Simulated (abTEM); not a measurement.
# Simulated microscope pictures of ZrRu along [001]

ZrRu in the cubic space group Pm3̄m, a = 3.266 Å. Multislice simulation (abTEM) with 100 keV electrons focused to a probe of 21 mrad half-angle, through 20 Å of crystal along [001], with the atoms at rest. The potential is that of free atoms plus the change by bonding from a density by PBE in GPAW (a 450 eV cutoff and 7 × 7 × 7 k-points). The annular bright-field detector collects from 10 to 21 mrad. Symbols in the lower left quarter mark the atom columns.

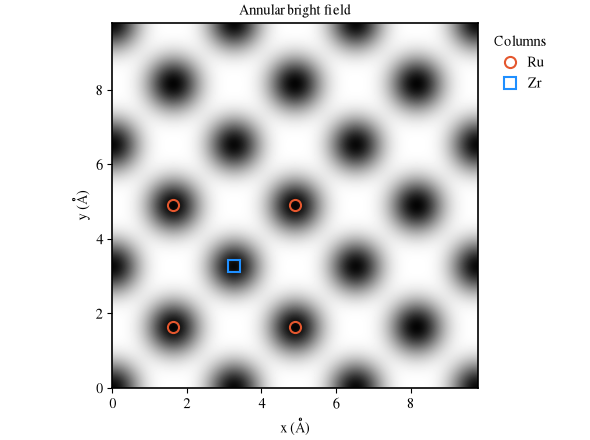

In the annular bright field atoms are dark: the Ru column lies about 48 % under the open gap and Zr about 47 %.

The structure is taken as given: this run doesn't tell whether it is the form that the compound takes at room conditions.

Cost of the run (abTEM, STEM image, ZrRu): 3.9 s of wall time on 1 thread of Arm Neoverse V2, shared host.
